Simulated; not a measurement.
# Atoms in Al₃GaN₄

Al₃GaN₄ in the monoclinic space group Pm, a = 5.002 Å, b = 3.104 Å, c = 5.372 Å and β = 90.0°. Cell and atoms were relaxed with LDA.

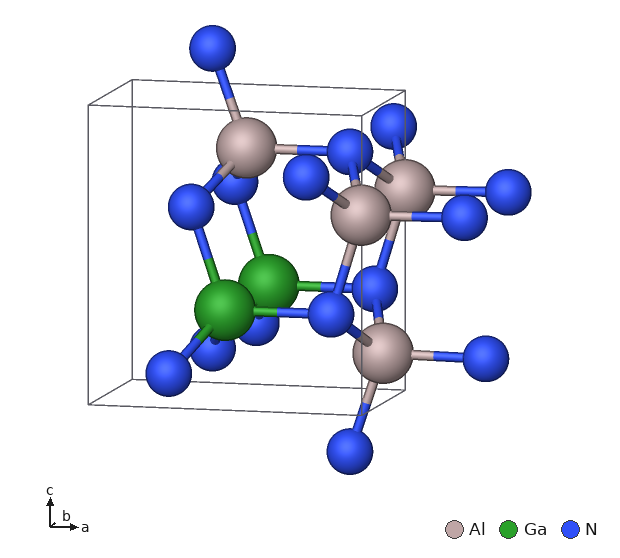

Thin lines mark the conventional cell. Atoms beyond the cell are drawn where they complete the neighbours of those inside.

Each Al has four N neighbours, 1.87–1.89 Å away, at the corners of a tetrahedron. Around each Ga lie four N, at the corners of a tetrahedron, 1.92–1.94 Å away. The AlN₄ tetrahedra share corners with one another. The GaN₄ tetrahedra share corners with one another. The bonds link all atoms into one three-dimensional net.

The conventional cell holds 1 formula unit in 83.4 Å³, which makes a density of 4.12 g/cm³. The structure was constructed for the calculation and doesn't come from an experiment.

Run time: 13 s on 4 threads of Arm Neoverse V1, shared host (cell relaxation, LDA, Al3GaN4, 8 atoms, k-mesh 8×5×5, cutoff 420 eV).
